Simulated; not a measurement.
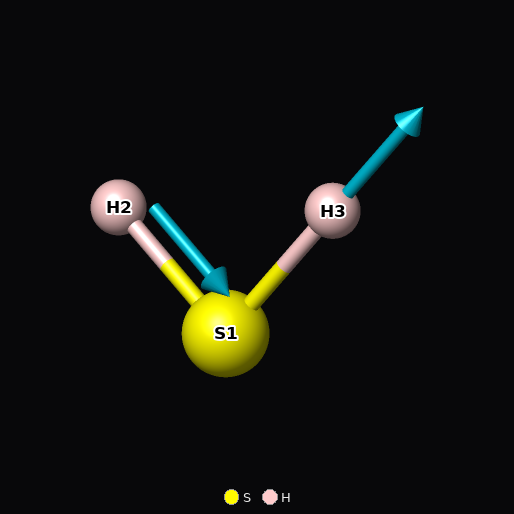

The arrows show one normal mode. Harmonic vibrations computed with RKS PBE0-D4/def2-TZVP at a stationary point of the same level.

**What kind of motion is it?**

Mostly out-of-phase stretching of 2 S–H bonds.

**At what wavenumber does it lie?**

2739 cm⁻¹; it is mode 3 of 3 counted from the lowest.

Cost: a run of the PBE0-D4/def2-TZVP vibrational analysis behind this (3 atoms in its input) took 0.7 s of wall time on 4 threads of Arm Neoverse V2. The host was shared, so the time is rough. The program was a development build.
